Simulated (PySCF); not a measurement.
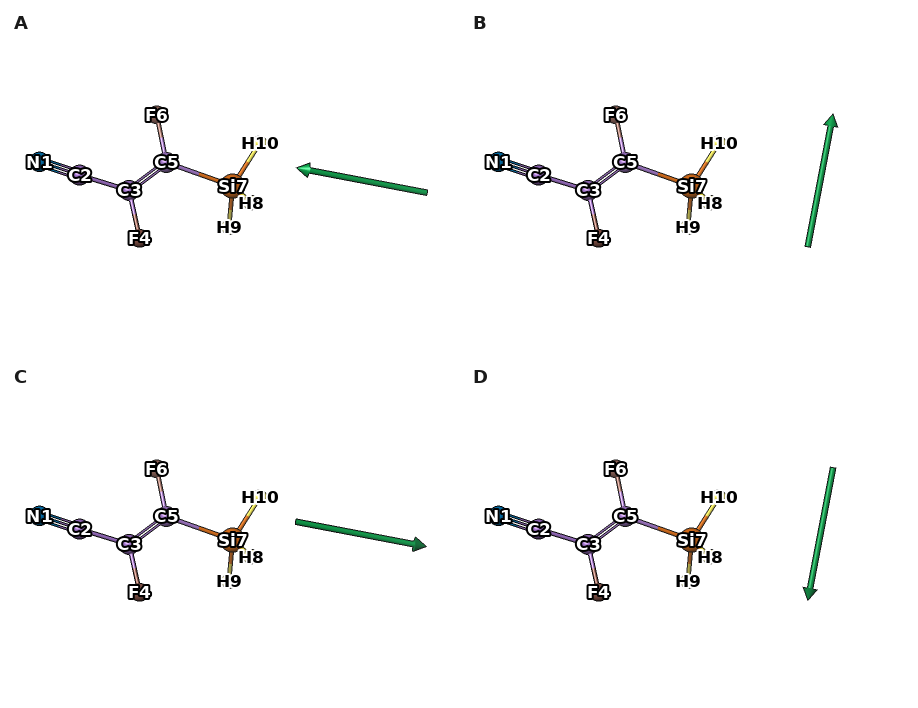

The same molecule four times, each with an arrow. The geometry was computed by an optimisation with GFN2-xTB. No frequency run is at hand to confirm it as a minimum. Level of theory: ωB97X-D/def2-SVPD, gas phase (PySCF 2.14.0).

> Which arrow points along the dipole moment, from the negative to the positive end?

C. The dipole moment is 4.27 D; it points from the side of N1 to the side of H10 (the outermost atoms at the two ends).

The geometry is semi-empirical. Around Si such bond lengths and angles can be off by a tenth of an ångström or more and by several degrees, and values that hang on the shape move with them.

Timing: the TDDFT wB97X-D/def2-SVPD run behind this (10 atoms in its input) needed 29 s of wall time on one thread of Arm Neoverse V1, with a peak memory of 0.72 GiB. The host was shared with other jobs, which can slow a run.
